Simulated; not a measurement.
# Calculations on Si$_{2}$NH$_{7}$Se

### Relaxation

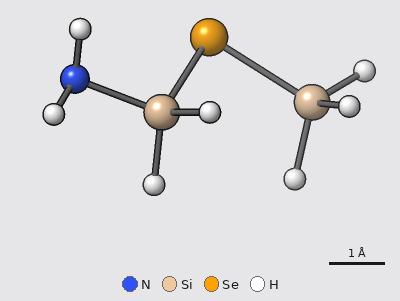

Si₂NH₇Se, before the relaxation. A ball-and-stick model, seen at a tilt.

The run was meant to prepare an end point of a later path (hydrogen shift) calculation, from a guessed geometry; whether the relaxed structure still is that end point isn't judged here.

All numbers below come from RKS revPBE/def2-SVP.

The input:
```yaml
crystal:
  periodic: [false, false, false]
  atoms:
    - { symbol: "N", position_ang: [-0.1377, 2.3966, -0.9637] }
    - { symbol: Si, position_ang: [-0.3787, 0.7392, -0.4517] }
    - { symbol: Se, position_ang: [1.5848, -0.0313, 0.3291] }
    - { symbol: Si, position_ang: [0.7546, -2.0534, 0.7835] }
    - { symbol: H, position_ang: [0.0622, 2.9862, -0.1414] }
    - { symbol: H, position_ang: [-1.1296, 2.7832, -1.2844] }
    - { symbol: H, position_ang: [-1.3628, 0.6688, 0.615] }
    - { symbol: H, position_ang: [-0.7619, -0.0616, -1.6011] }
    - { symbol: H, position_ang: [1.7017, -2.9399, 1.4039] }
    - { symbol: H, position_ang: [0.1653, -2.648, -0.4354] }
    - { symbol: H, position_ang: [-0.4323, -1.8969, 1.7667] }
basis:
  gaussian: { orbitals: def2-SVP }
hamiltonian:
  xc: revpbe
relax:
  f_tol: 0.02
  max_steps: 50
```

Run as
```bash
dft run input.yaml --threads 2 --pin off --max-ram 3072MiB --backend cpu --events-out ev --progress --plain --runs-dir out
```

> What does the optimiser find from here?

Over 16 accepted moves (18 points after the start) the energy falls by 12.6 kcal/mol. Largest force component: 2.3 eV/Å at the start, 0.015 eV/Å at the end. The line search rejected the trial steps at points 9, 11 of the run, counted from 0. The forces were under the threshold at step 13 (counted from 0), but the run went on from there. The largest move after the best rigid fit is that of H6, 1.04 Å. By element the largest moves are H 1.04 Å, N 0.56 Å, Se 0.55 Å, Si 0.31 Å. Near-neighbour distances that change, for instance: Si2–Se3 2.249 → 2.347 Å, N1–H6 1.112 → 1.025 Å, Se3–Si4 2.233 → 2.307 Å, Si4–H9 1.438 → 1.504 Å. Among the angles between lasting bonds that change: Si2–N1–H6 106.9° → 117.6°, Si2–N1–H5 109.5° → 118.4°, Se3–Si4–H9 113.7° → 105.8°. Among other motions, groups turn about Si2–Se3 by about 40°. The run took 30 s on 2 threads of Intel(R) Xeon(R) Platinum 8559C (Emerald Rapids), with other jobs on the host, peak memory 0.18 GiB.

Step by step:

```csv
step,"E − E(0), kcal/mol","largest force component, eV/Å",note
0,0.00,2.2694,
1,-8.33,1.3100,
2,-9.43,0.4278,
3,-10.46,0.5800,
4,-11.18,0.2214,
5,-11.29,0.4986,
6,-11.43,0.1456,
7,-11.68,0.4586,
8,-12.24,0.1143,
9,-10.42,1.8174,rejected
10,-12.46,0.0902,
11,-12.42,0.3507,rejected
12,-12.54,0.0315,
13,-12.57,0.0122,
14,-12.57,0.0343,
15,-12.58,0.0202,
16,-12.58,0.0040,
17,-12.58,0.0116,
18,-12.58,0.0149,
```

The structure at the end:

```xyz
11

N    -0.5672    2.4762   -0.6106
Si   -0.5192    0.7357   -0.7300
Se    1.5500   -0.2300   -0.1878
Si    0.7312   -2.0655    0.9454
H    -0.3574    2.9090    0.2947
H    -0.1207    3.0158   -1.3586
H    -1.5293    0.1466    0.2166
H    -0.8549    0.4052   -2.1566
H     1.9387   -2.8438    1.3921
H    -0.1235   -2.9424    0.0668
H    -0.0821   -1.6638    2.1485
```

After the run, drawn alike:

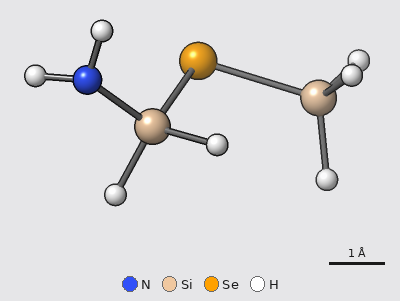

### Relaxation

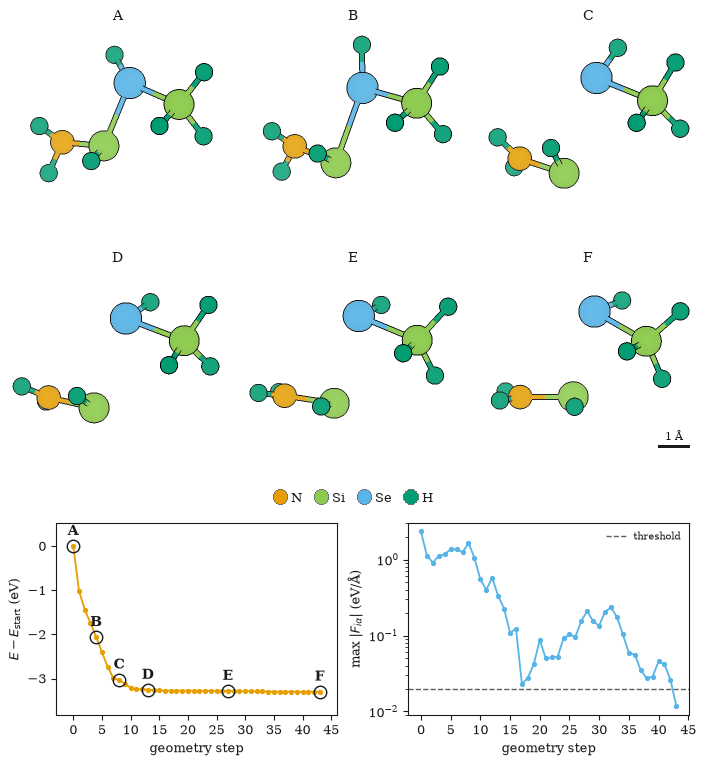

Frames of a relaxation of Si2NH7Se, marked on the history of the run. A ball-and-stick model, seen at a tilt.

The run was meant to prepare an end point of a later path (hydrogen shift) calculation, from a guessed geometry; whether the relaxed structure still is that end point isn't judged here.

The calculation used RKS revPBE/def2-SVP.

The input:
```yaml
crystal:
  periodic: [false, false, false]
  atoms:
    - { symbol: "N", position_ang: [-0.1377, 2.3966, -0.9637] }
    - { symbol: Si, position_ang: [-0.3787, 0.7392, -0.4517] }
    - { symbol: Se, position_ang: [1.5848, -0.0313, 0.3291] }
    - { symbol: Si, position_ang: [0.7546, -2.0534, 0.7835] }
    - { symbol: H, position_ang: [0.0622, 2.9862, -0.1414] }
    - { symbol: H, position_ang: [-1.1296, 2.7832, -1.2844] }
    - { symbol: H, position_ang: [-1.3628, 0.6688, 0.615] }
    - { symbol: H, position_ang: [2.73343, 0.86315, -0.14155] }
    - { symbol: H, position_ang: [1.7017, -2.9399, 1.4039] }
    - { symbol: H, position_ang: [0.1653, -2.648, -0.4354] }
    - { symbol: H, position_ang: [-0.4323, -1.8969, 1.7667] }
basis:
  gaussian: { orbitals: def2-SVP }
hamiltonian:
  xc: revpbe
relax:
  f_tol: 0.02
  max_steps: 50
output:
  orbitals: {}
```

Command:
```bash
dft run input.yaml --threads 2 --pin off --max-ram 3072MiB --backend cpu --events-out ev --progress --plain --runs-dir out
```

> What happens along the run?

Over 43 geometry steps the energy falls by 3.297 eV. The largest force component goes from 2.3 to 0.012 eV/Å. The largest moves after the best rigid fit, 1.27 Å, are those of H5 and H8. Largest moves by element: H 1.27 Å, Si 0.76 Å, N 0.65 Å, Se 0.54 Å. Among the contacts that change: Si2–Se3 2.249 → 3.131 Å, Si2–Si4 3.257 → 3.891 Å, Si2–H7 1.453 → 1.559 Å, Se3–Si4 2.233 → 2.328 Å. Bonds break, among them: Si2–Se3 (2.25 → 3.13 Å). Among the angles between lasting bonds that change: Si4–Se3–H8 150.6° → 93.4°, Si2–N1–H5 109.5° → 127.4°, N1–Si2–H7 110.7° → 94.7°. From step 0 to 4: H8 moves most (0.65 Å), energy −2.063 eV. From step 4 to 8: H8 moves most (0.70 Å), energy −0.961 eV. From step 8 to 13: H8 moves most (0.52 Å), energy −0.232 eV. From step 13 to 27: H10 moves most (0.53 Å), energy −0.024 eV. From step 27 to 43: H7 moves most (0.63 Å), energy −0.016 eV.

| step | E − E(0), eV | largest force component, eV/Å |
| --- | --- | --- |
| 0 | 0.0000 | 2.3438 |
| 1 | -1.0159 | 1.1253 |
| 2 | -1.4370 | 0.9148 |
| 3 | -1.7399 | 1.1159 |
| 4 | -2.0631 | 1.1721 |
| 5 | -2.4050 | 1.3695 |
| 6 | -2.7336 | 1.3595 |
| 7 | -2.9919 | 1.2458 |
| 8 | -3.0244 | 1.6618 |
| 9 | -3.1209 | 1.0563 |
| 10 | -3.2064 | 0.5492 |
| 12 | -3.2440 | 0.5756 |
| 13 | -3.2567 | 0.3310 |
| 15 | -3.2692 | 0.1088 |
| 17 | -3.2721 | 0.0230 |
| 19 | -3.2733 | 0.0420 |
| 20 | -3.2740 | 0.0877 |
| 22 | -3.2755 | 0.0515 |
| 24 | -3.2768 | 0.0914 |
| 26 | -3.2791 | 0.0964 |
| 27 | -3.2809 | 0.1567 |
| 29 | -3.2838 | 0.1532 |
| 31 | -3.2897 | 0.2063 |
| 33 | -3.2930 | 0.1747 |
| 34 | -3.2947 | 0.1036 |
| 36 | -3.2961 | 0.0561 |
| 38 | -3.2965 | 0.0274 |
| 40 | -3.2970 | 0.0457 |
| 41 | -3.2971 | 0.0417 |
| 43 | -3.2974 | 0.0117 |

### Path

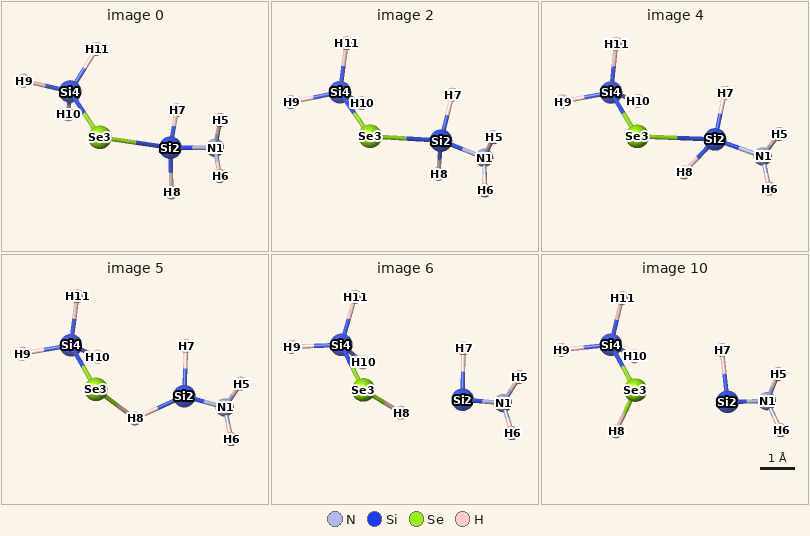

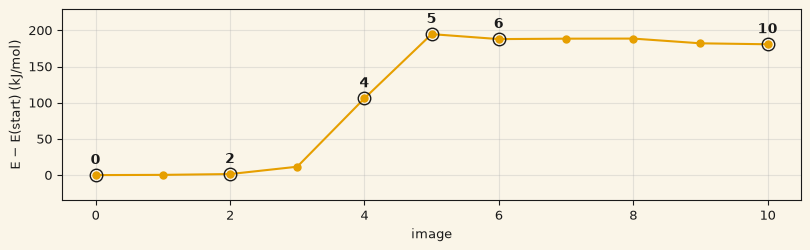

A search for the minimum-energy path of Si2NH7Se by the nudged elastic band. Images are numbered from 0 (start) to 10 (end). A ball-and-stick model, seen from a free direction.

Computed with an electronic-structure code, RKS revPBE/def2-SVP. Set-up: 9 movable images; climbing image; force threshold 0.05 eV/Å; iteration limit 60; starting path through a guess of the saddle point.

Question: What happens along the path, and what is the barrier?

Answer: The energy climbs by 194.7 kJ/mol to image 5 and then falls by 14.0 kJ/mol, so the end point sits at +180.7 kJ/mol. Breaking: Si2–H8 (1.50 → 1.63 at the top → 3.55 Å), Si2–Se3 (2.35 → 2.96 at the top → 3.13 Å). Forming: Se3–H8 (3.17 → 1.86 at the top → 1.49 Å). The band converged in 30 iterations. The largest component of the band force went from 30 to 0.049 eV/Å. The climbing image converged on the top of the path. Its vibrational analysis gives one imaginary mode (450i cm⁻¹), as a transition state must have.

The run took 7.5 min on 2 threads of Intel(R) Xeon(R) Platinum 8559C (Emerald Rapids), with other jobs on the host, peak memory 0.19 GiB.
